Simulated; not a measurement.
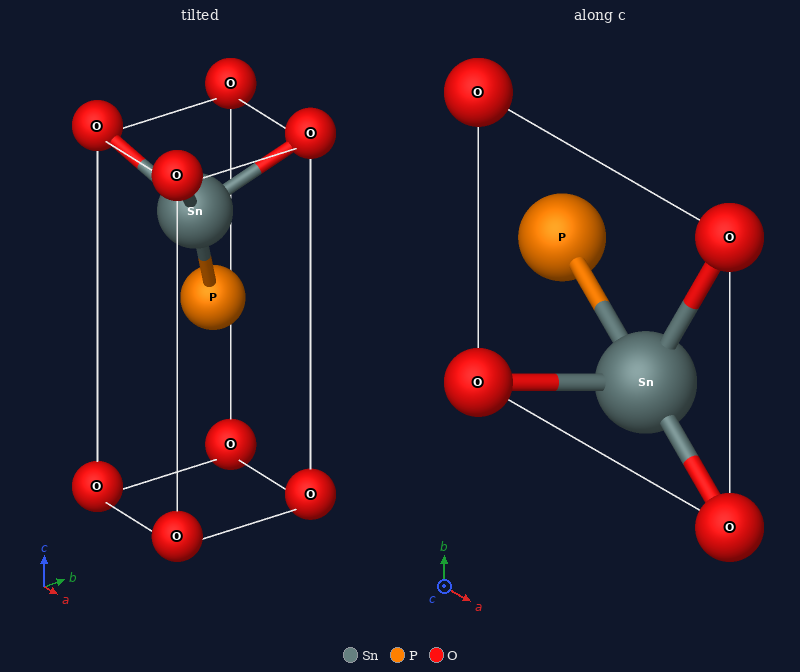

The crystal in a ball-and-stick representation, seen slightly off an axis and along the c axis. The parallelepiped is the conventional unit cell. Cell: a = 3.29 Å, b = 3.29 Å, c = 5.69 Å, α = 90.00°, β = 90.00°, γ = 120.00°.

The initial geometry was a structure type filled with these elements by a generator (whether the compound takes this form wasn't checked). Earlier steps of the study may have refined or changed the cell and positions. It was run through an electronic-structure code as a DFT input.

### Summary of the structure:

The stoichiometry is SnPO. It is primitive hexagonal, space group P3m1 (No. 156). Cell content 1 Sn, 1 P, 1 O; Z = 1. Around each Sn lie three P and three O in a distorted octahedral arrangement (about 2.7 Å to P, 2.2 Å to O). Each P atom is coordinated by three Sn in a trigonal pyramidal arrangement at about 2.7 Å. Each O is bonded to three Sn in a trigonal pyramidal arrangement at about 2.2 Å. The bonds build SnPO layers parallel to (001).

Computational set-up: DFT PBE+D3(BJ), scalar-relativistic, plane waves, PAW, E_cut = 420 eV, the zone sampled with 18×18×8 points, Gaussian smearing of 0.1 eV, no spin polarisation.

### Is it conducting or gapped at this level?

A metal: bands cross the Fermi level.

### Predict the Bader charges.

Sn +1.62 e; P -0.45 e; O -1.17 e.

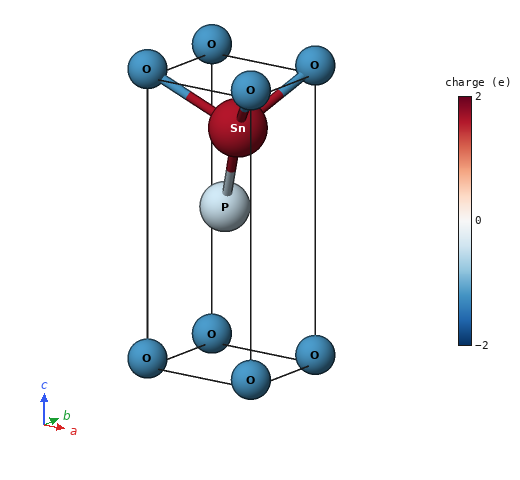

The atoms coloured by those charges. The run's cell of 3 atoms is drawn.

### Is the structure relaxed at this level of theory?

Yes. All forces vanish to within 0.01 eV/Å. The pressure is 0.0 GPa, close to zero.

The PBE+D3(BJ) single point behind this (3 atoms in its input) took 93 s (wall time) on one thread of Arm Neoverse V2, with a peak memory of 0.57 GiB. Command: `dft run input.yaml --threads 1 --pin off --max-ram 2048MiB --backend cpu --events-out ev --progress --plain --runs-dir out`. The host was shared with other jobs. The program was a development build.
